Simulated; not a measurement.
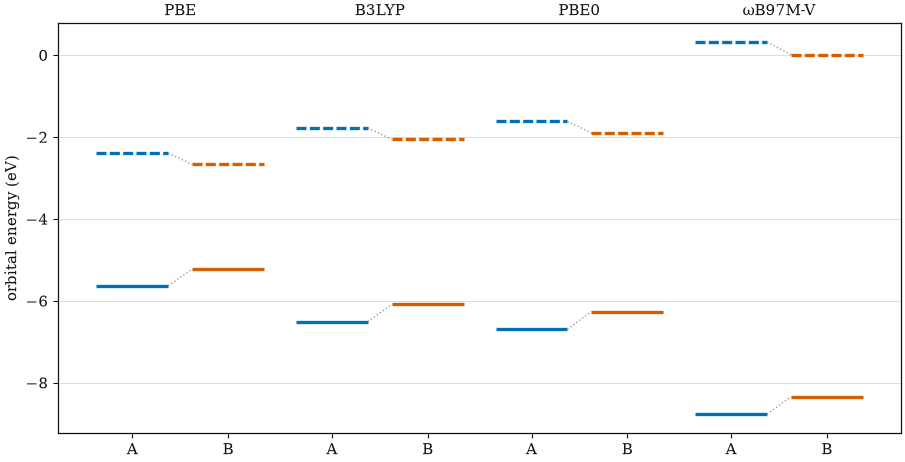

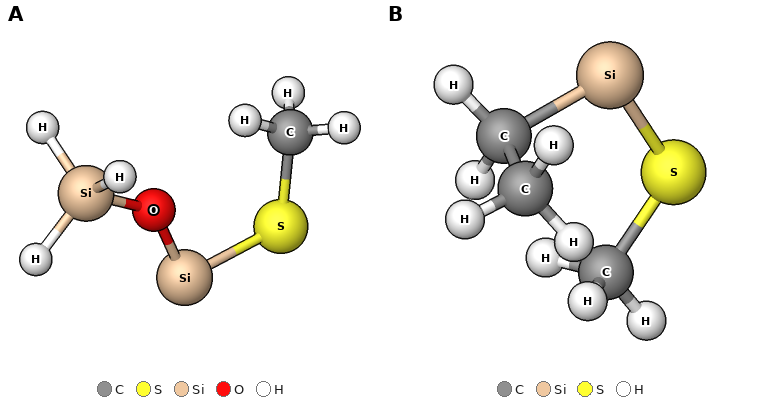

One change: A, CH₆OSSi₂ (SMILES CS[Si]O[SiH3]), becomes B, C₃H₈SSi (SMILES CC[Si]SC). SiH₃O (bound through O) on Si is replaced by C₂H₅. HOMO (solid) and LUMO (dashed) computed in def2-TZVPP at PBE0-D4/def2-TZVP geometries, both minima by their frequencies, gas phase. Empty levels above zero depend strongly on the basis.

Q: What does the change do to HOMO and LUMO?

A: PBE: the HOMO rises by 0.41 eV, the LUMO falls by 0.28 eV, and the separation goes from 3.24 to 2.55 eV. B3LYP: the HOMO rises by 0.42 eV, the LUMO falls by 0.28 eV, and the separation goes from 4.73 to 4.03 eV. PBE0: the HOMO rises by 0.43 eV, the LUMO falls by 0.28 eV, and the separation goes from 5.08 to 4.36 eV. ωB97M-V: the HOMO rises by 0.43 eV, the LUMO falls by 0.31 eV, and the separation goes from 9.09 to 8.35 eV.

Q: Do the functionals agree on the effect?

A: They agree on the direction for both levels; the HOMO shift lies between 0.41 and 0.43 eV and the LUMO shift between −0.31 and −0.28 eV, while the separations themselves differ by up to 5.9 eV between functionals.

Caveats: one conformer of each flexible molecule.
